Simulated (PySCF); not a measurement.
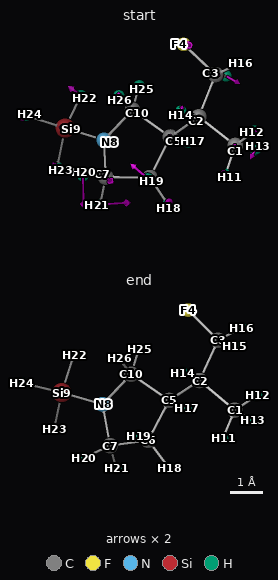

The structure of C$_{7}$H$_{16}$FNSi before (top) and after (bottom) a relaxation, at one scale. The purple arrows give the displacements, 2 times their true length.

A ball-and-stick model, seen at a tilt.

The start comes from GFN2-xTB. Its atoms were then displaced at random by about 0.01 Å.

Theory: PBE0-D3(BJ)/def2-SVP geometry optimisation, gas phase (PySCF 2.14.0, density-fitted response routines). 

**Summarise the run.**

H20 moves most after the best rigid fit: 0.68 Å. Largest moves by element: H 0.68 Å, F 0.33 Å, C 0.26 Å, Si 0.16 Å, N 0.09 Å. Near-neighbour distances that change, for instance: Si9–H22 1.427 → 1.495 Å, C1–H13 1.066 → 1.103 Å, C1–H11 1.064 → 1.099 Å, C3–F4 1.410 → 1.376 Å. Bond angles that change, for instance: N8–Si9–H23 104.5° → 108.3°, C7–N8–C10 107.1° → 110.8°, H22–Si9–H24 110.9° → 107.5°. Among other motions, torsion angles change about C6–C7 by about 25°. After 16 geometry steps the energy has fallen by 6.83 kcal/mol.

The PBE0-D3(BJ)/def2-SVP geometry optimisation behind this (26 atoms in its input) took 16 min of wall time on one thread of Arm Neoverse N1, with a peak memory of 1 GiB. The host was shared with other jobs, which can slow a run.
